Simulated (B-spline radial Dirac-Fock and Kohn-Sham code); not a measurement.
Neutral dubnium, configuration [Rn] 5f14 6d3 7s2. Level of theory: Dirac–Fock ΔSCF energies in intermediate coupling of the two holes, Coulomb rates, valence shells as spectators; calculated with a B-spline radial code.

A figure with this caption is to be made: «The Auger multiplet of an M4 hole with both final holes in N67, lines labelled by the leading pair of holes and J, as sticks. Kinetic energies count from the vacuum level; very weak lines are left out. Lines are named by their largest jj component, which in light atoms can differ from the customary names.» What will it show?

The strongest line is M4-N6N7 J=6 at 3.9483 keV (51 % of the multiplet), followed by M4-N6N6 J=4 at 3.9339 keV (21 %), M4-N6N7 J=5 at 3.9591 keV (11 %), M4-N6N7 J=4 at 3.9568 keV (7.4 %). The lines shown span 3.913 keV to 3.959 keV.

Here it is:

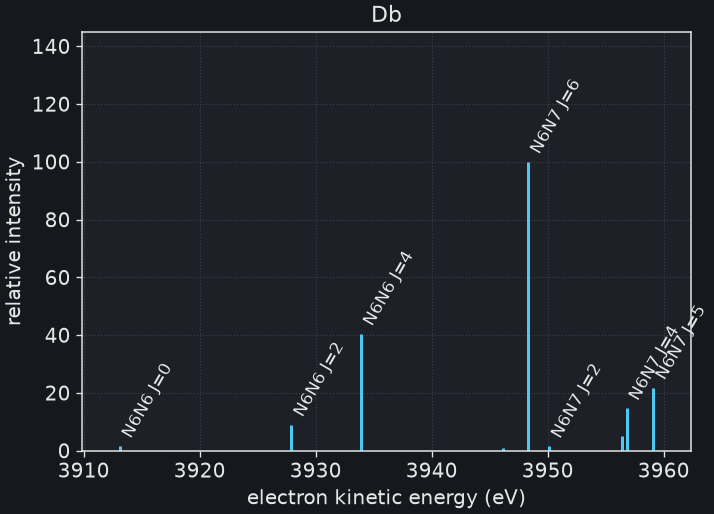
